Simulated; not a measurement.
## Electronic structure of C2H2FNO in real space

Input

```
crystal:
  periodic: [false, false, false]
  atoms:
    - {symbol: O, position_ang: [-1.500868, 0.242552, 0.585409]}
    - {symbol: C, position_ang: [-0.216970, 0.422312, 0.625451]}
    - {symbol: C, position_ang: [0.393504, -0.331263, -0.513801]}
    - {symbol: F, position_ang: [-0.411395, -1.011868, -1.327564]}
    - {symbol: N, position_ang: [1.627985, -0.344176, -0.727387]}
    - {symbol: H, position_ang: [-1.901681, 0.727523, 1.320215]}
    - {symbol: H, position_ang: [2.070623, 0.227021, -0.008026]}
basis:
  gaussian: {orbitals: def2-TZVPP}
hamiltonian: {xc: pbe0, dispersion: d4}
output: {orbitals: {seedname: orbitals}}
```

Command:

```sh
dft run in.yaml --threads 2 --pin off --events-out ev --progress --plain --max-ram 4352MiB
```

Geometry: PBE0-D4/def2-TZVP.

The calculation used an electronic-structure code, RKS PBE0-D4/def2-TZVPP.

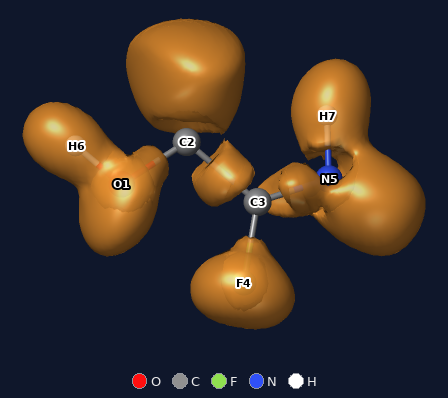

Figure 1. Isosurface of the ELF at 0.75 (orange), seen at a tilt. Only the valence region is drawn (cores and ρ < 0.01 e/Å³ removed).

Question: Where are the electrons localised?

Answer: The surface consists of one region between bonded C–C atoms (shared pairs), one region on F in which the atom's valence shell and bonds are merged, one lobe on C, pointing away from the bonds (lone pairs), one joined region spread over several atoms (H, N), in which their bonds and any lone pairs are merged and one joined region spread over several atoms (H, O), in which their bonds and any lone pairs are merged. Profiles from the grid: C–N (1.25 Å): the ELF peaks at about 0.90 between the atoms; a short, multiple covalent bond. C–O (1.30 Å): the ELF peaks at about 0.90 between the atoms, as expected for a polar covalent bond.

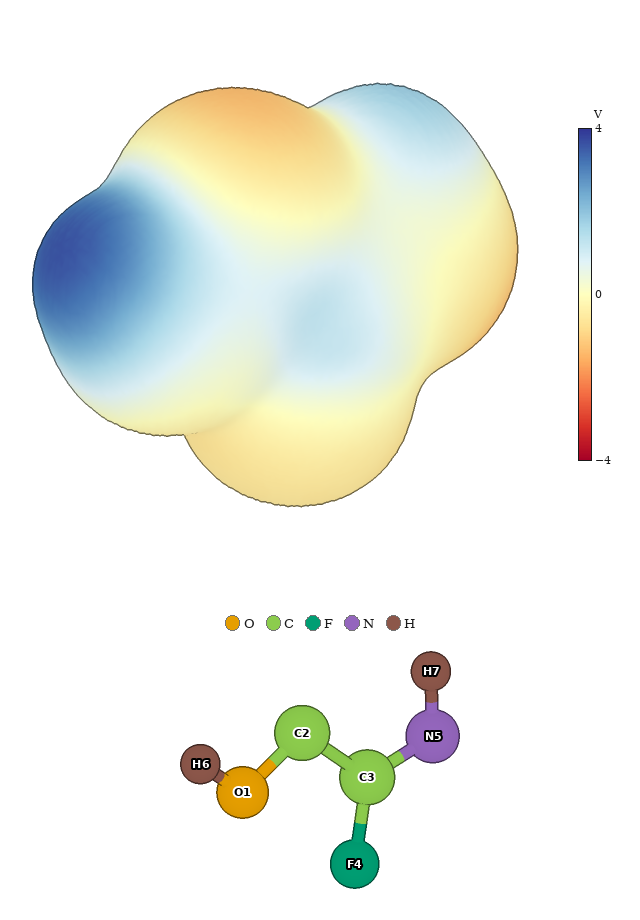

Figure 2. The molecular electrostatic potential painted on the density surface at 0.002 e/bohr³, seen at a tilt; red is negative and blue positive. The bare structure is drawn below in the same view.

Question: Where is the surface potential most negative and most positive?

Answer: The most negative region (about −1.6 V) lies over N5, the most positive (about +3.5 V) over H6. N5 is a likely acceptor of a hydrogen bond.

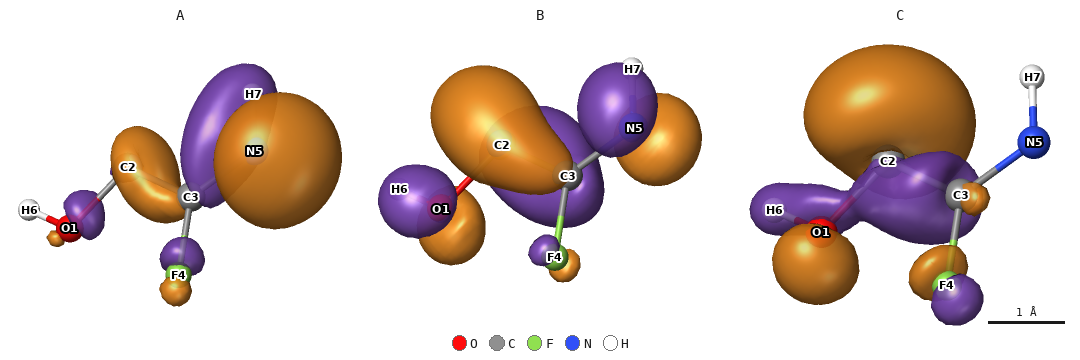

Figure 3. Three frontier orbitals at ±0.15 Å⁻³ᐟ² (orange and purple are the two phases), in no order.

Question: Order the three orbitals by energy and name them.

Answer: A is the HOMO−1 (−9.04 eV). It lies mainly on N5 (about 75 %), C3 (about 10 %), C2 (about 5 %) and H7 (about 5 %); it is symmetric in the molecular plane (an in-plane orbital: σ, lone-pair or in-plane π type); largely a lone pair of N5. C is the HOMO (−7.19 eV). It lies mainly on C2 (about 70 %), O1 (about 15 %) and C3 (about 10 %); it is symmetric in the molecular plane (an in-plane orbital: σ, lone-pair or in-plane π type). B is the LUMO (−2.89 eV). By Hirshfeld shares it lies mainly on C2 (about 45 %), N5 (about 20 %), O1 (about 15 %) and C3 (about 15 %); it changes sign across the molecular plane (π type); π-bonding across C2–C3; π-antibonding (a node) across O1–C2 and C3–N5.

Question: What is the HOMO–LUMO gap?

Answer: 4.30 eV between the orbital energies.

Timing: the PBE0-D4/def2-TZVPP single point behind this (7 atoms in its input) needed 1.9 s on 2 threads of Arm Neoverse V2. The host was shared with other jobs. The program was a development build.
